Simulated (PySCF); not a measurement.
**Run report: CH7AsGe, excited-state calculation**

The run: excited-state calculation of CH7AsGe. Method and program: TDA BHandHLYP/def2-TZVP, vertical, gas phase, core orbitals frozen in the response (PySCF 2.14.0).

The geometry comes from this level: GFN2-xTB. It belongs to a series of runs on one base structure; here: BHandHLYP/def2-TZVP; 12 states, TDA; grid level 4.

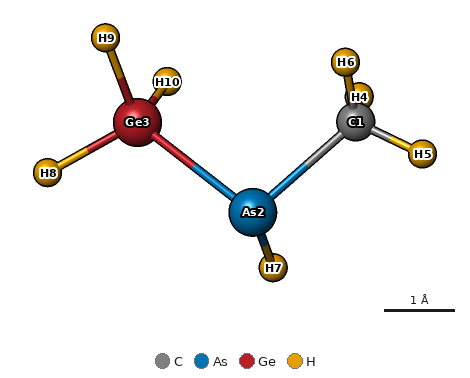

The structure (ball-and-stick view, seen at a tilt; atoms are numbered from 1 in the order of the input). Sticks mark near contacts.

## Key numbers

| quantity | value |
| --- | --- |
| outcome | converged |
| total energy | −4355.139193 hartree |
| HOMO | −8.13 eV |
| LUMO | 0.84 eV |
| dipole moment | 1.11 D |
| mean polarisability | 74.98 a.u. |
| lowest singlet excitation | 6.30 eV |
| hardware | 1 CPU thread, shared host |
| wall time | 50 s |
| peak memory | 0.85 GiB |

Settings noted for this run: BHandHLYP/def2-TZVP; 12 states, TDA; grid level 4. Spin–orbit coupling is left out, which matters for the heavy atoms.

## Input file
```
{"job": {"kind": "uv", "xc": "BHandHLYP", "basis": "def2-TZVP", "nstates": 12, "ntriplets": 5, "tda": true, "grid": 4}, "charge": 0, "multiplicity": 1}
C     -1.573946     0.314418    -0.128424
As    -0.278539    -1.145650    -0.469403
Ge     1.595860    -0.012858     0.477408
H     -1.493345     0.711502     0.881426
H     -2.591015    -0.044710    -0.283635
H     -1.393114     1.123014    -0.836513
H     -0.542605    -1.857397     0.833568
H      2.820168    -0.858583     0.707892
H      2.110761     1.114018    -0.384439
H      1.354656     0.660900     1.808356
```

The first line tells a small driver script what to run in PySCF; the rest is the geometry in Å.

Launch command:
```bash
OMP_NUM_THREADS=1 python <driver script> task.json out
```

## Log
```
coarse grid: 37232 points
cycle   1  E = -4355.1076284613  dE = -1.329e+00  |g| = 5.741e-01  |ddm| = 2.442e+00
cycle   2  E = -4355.1155391348  dE = -7.911e-03  |g| = 5.401e-01  |ddm| = 4.568e-01
cycle   3  E = -4355.1390234612  dE = -2.348e-02  |g| = 2.902e-02  |ddm| = 2.304e-01
cycle   4  E = -4355.1391708569  dE = -1.474e-04  |g| = 1.466e-02  |ddm| = 3.381e-02
cycle   5  E = -4355.1392022265  dE = -3.137e-05  |g| = 2.202e-03  |ddm| = 1.068e-02
cycle   6  E = -4355.1392033908  dE = -1.164e-06  |g| = 5.991e-04  |ddm| = 2.940e-03
final grid: 198936 points
cycle   7  E = -4355.1391933436  dE = -9.556e-08  |g| = 5.383e-04  |ddm| = 1.590e-03
cycle   8  E = -4355.1391933531  dE = -9.525e-09  |g| = 5.226e-04  |ddm| = 8.162e-04
cycle   9  E = -4355.1391934164  dE = -6.326e-08  |g| = 2.850e-05  |ddm| = 3.554e-04
cycle  10  E = -4355.1391934167  dE = -2.910e-10  |g| = 1.183e-05  |ddm| = 4.939e-05
```

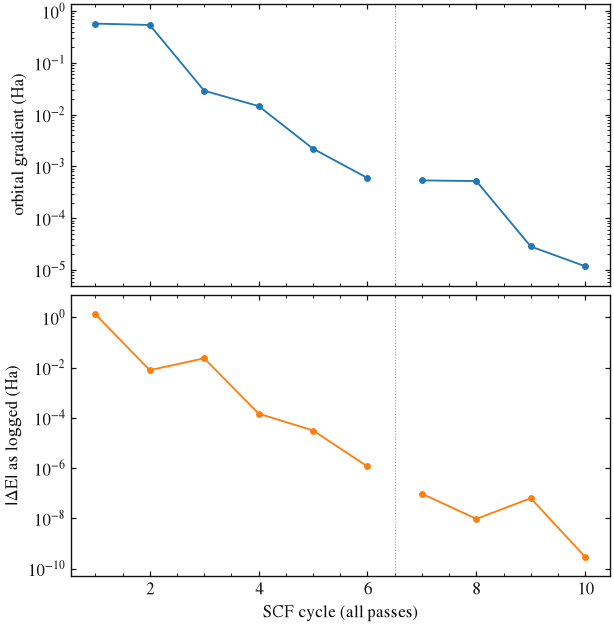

Convergence of the self-consistent field: orbital gradient and size of the energy change against the SCF cycle. The dotted line marks the change from a coarse to the final integration grid. The first 6 cycles use a coarse grid, the final grid takes over at cycle 7, and the field converges after 10 cycles in all.

```
converged SCF energy = -4355.1391934167

Static polarisability (au): isotropic 74.984, principal 62.847 71.162 90.942

Singlet excitations
state   eV       nm        f      main configurations
  1   6.3002    196.8   0.05671   H->L 0.70, H->L+1 0.24
  2   6.7926    182.5   0.27122   H->L+1 0.63, H->L 0.23
  3   7.0873    174.9   0.03148   H->L+2 0.96
  4   7.9099    156.7   0.00818   H->L+3 0.43, H-1->L+1 0.29, H->L+4 0.14
  5   7.9598    155.8   0.09873   H-1->L 0.54, H->L+3 0.30
  6   8.2366    150.5   0.09043   H->L+4 0.49, H-1->L 0.19, H->L+3 0.14
  7   8.2996    149.4   0.18832   H-1->L+1 0.44, H->L+4 0.13, H-2->L 0.09
  8   8.4908    146.0   0.02792   H-1->L+2 0.31, H-2->L 0.30, H->L+5 0.20
  9   8.6354    143.6   0.12627   H->L+5 0.61, H-1->L+2 0.13, H-2->L 0.10
 10   8.7374    141.9   0.28708   H-1->L+2 0.36, H-2->L 0.23, H-2->L+1 0.09
 11   9.0653    136.8   0.10775   H-2->L+1 0.60, H-4->L 0.12
 12   9.1132    136.0   0.07021   H-3->L 0.59

Triplet excitations (Tamm-Dancoff, eV): 5.2665 5.4680 6.4985 6.9522 7.1246
```

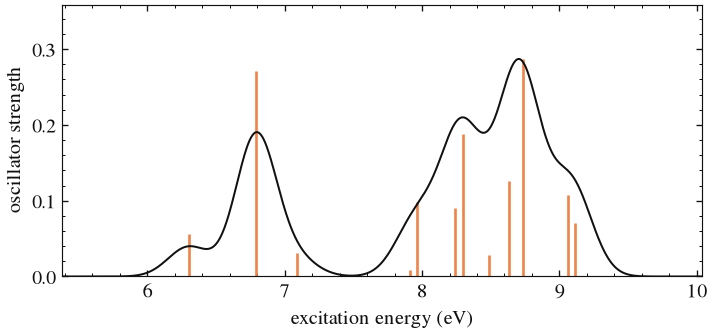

Computed excitations as sticks (degenerate states added up, dark ones marked on the axis), with a Gaussian envelope of 0.35 eV full width at half maximum, scaled to the tallest. Of the 12 states the lowest lies at 6.30 eV (f = 0.057); the strongest line is at 8.74 eV, or 142 nm (f = 0.287).

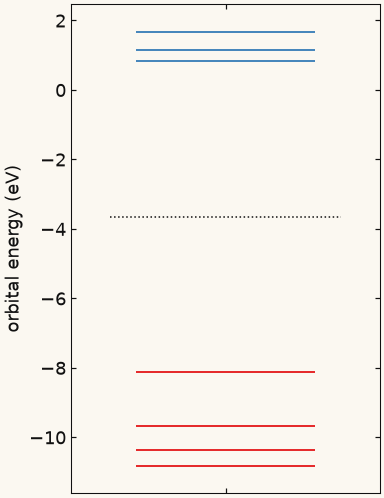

Orbital energies near the frontier; the dotted line parts filled from empty levels, and levels within 0.02 eV of each other stand side by side. Highest filled −8.13 eV, lowest empty 0.84 eV, 8.97 eV apart.
